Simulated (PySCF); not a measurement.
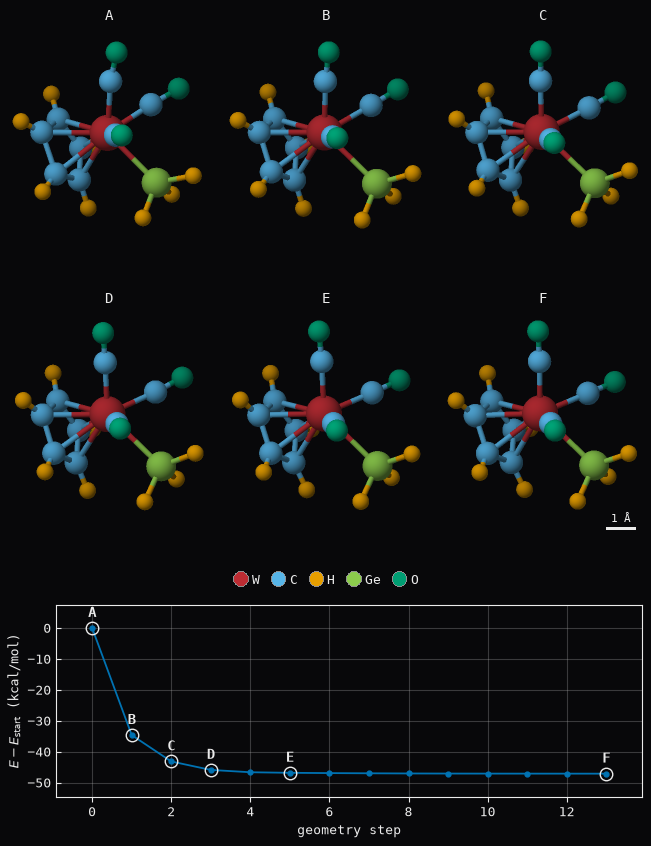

Frames of a relaxation of C$_{8}$H$_{8}$GeO$_{3}$W, marked on the history of the run. Style: ball-and-stick. Shown from a free direction.

The start comes from GFN2-xTB. Its atoms were then displaced at random by about 0.03 Å.

The calculation used PBE0-D3(BJ)/def2-SVP geometry optimisation, gas phase in PySCF. 

> What happens along the run?

The energy falls by 47.1 kcal/mol in 13 geometry steps. An O atom moves most after the best rigid fit: 0.48 Å. By element the largest moves are O 0.48 Å, C 0.26 Å, H 0.23 Å, W 0.15 Å, Ge 0.13 Å. Some distances before and after: Ge–W 2.501 → 2.676 Å, C–C 1.570 → 1.422 Å, C–W 2.251 → 2.384 Å, C–W 2.246 → 2.368 Å. Among the angles between lasting bonds that change: W–C–H 133.9° → 121.8°, W–C–H 133.0° → 121.6°, C–C–H 135.1° → 125.6°. From step 0 to 1: an H atom moves most (0.18 Å), energy −34.6 kcal/mol. From step 1 to 2: an O atom moves most (0.19 Å), energy −8.52 kcal/mol. From step 2 to 3: an O atom moves most (0.14 Å), energy −2.74 kcal/mol. From step 3 to 5: an O atom moves most (0.10 Å), energy −0.93 kcal/mol. From step 5 to 13: an O atom moves most (0.13 Å), energy −0.28 kcal/mol.

```csv
step,"E − E(0), kcal/mol"
0,0.00
1,-34.61
2,-43.13
3,-45.86
4,-46.61
5,-46.80
6,-46.89
7,-46.95
8,-47.01
9,-47.04
10,-47.05
11,-47.06
12,-47.07
13,-47.07
```

The PBE0-D3(BJ)/def2-SVP geometry optimisation behind this (21 atoms in its input) took 8.2 min of wall time on 2 threads of Intel Xeon at 2.8 GHz, with a peak memory of 1.9 GiB. The host was shared with other jobs, which can slow a run.
